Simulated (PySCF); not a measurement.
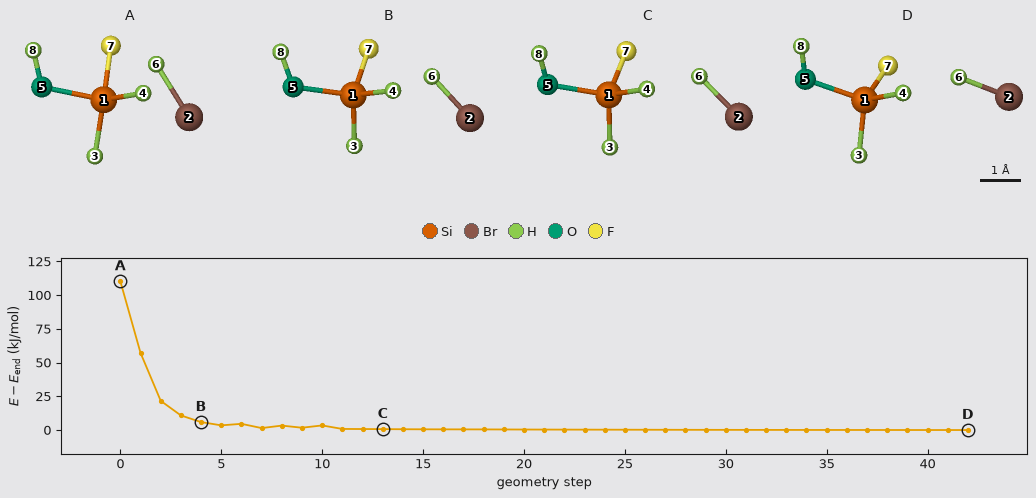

Frames of a relaxation of SiH$_{4}$OBrF (started from a transition state, displaced along its imaginary mode), marked on the history of the run. A ball-and-stick model, seen at a tilt.

Method: RKS PBE0-D4/def2-TZVP, density fitting in PySCF. 

> Describe the path.

The largest move after the best rigid fit is that of Br2, 1.43 Å. By element the largest moves are Br 1.43 Å, H 0.86 Å, F 0.53 Å, O 0.47 Å, Si 0.45 Å. Among the contacts that change: Si1–Br2 2.801 → 4.537 Å, Br2–H6 1.574 → 1.425 Å, Si1–H3 1.511 → 1.473 Å, Si1–H4 1.457 → 1.480 Å. Among the angles between lasting bonds that change: H3–Si1–F7 129.3° → 107.5°, O5–Si1–F7 92.7° → 110.3°, H3–Si1–O5 96.1° → 106.9°. Among other motions, groups turn about Si1–O5 by about 25°. After 42 geometry steps the energy has fallen by 110.3 kJ/mol. Cost: 8 min on 4 threads of Arm Neoverse V1, on a shared host. From step 0 to 4: Br2 moves most (0.65 Å), energy −104.3 kJ/mol. From step 4 to 13: Br and H atoms move most (0.29 Å), energy −5.22 kJ/mol. From step 13 to 42: Br2 moves most (0.59 Å), energy −0.68 kJ/mol.
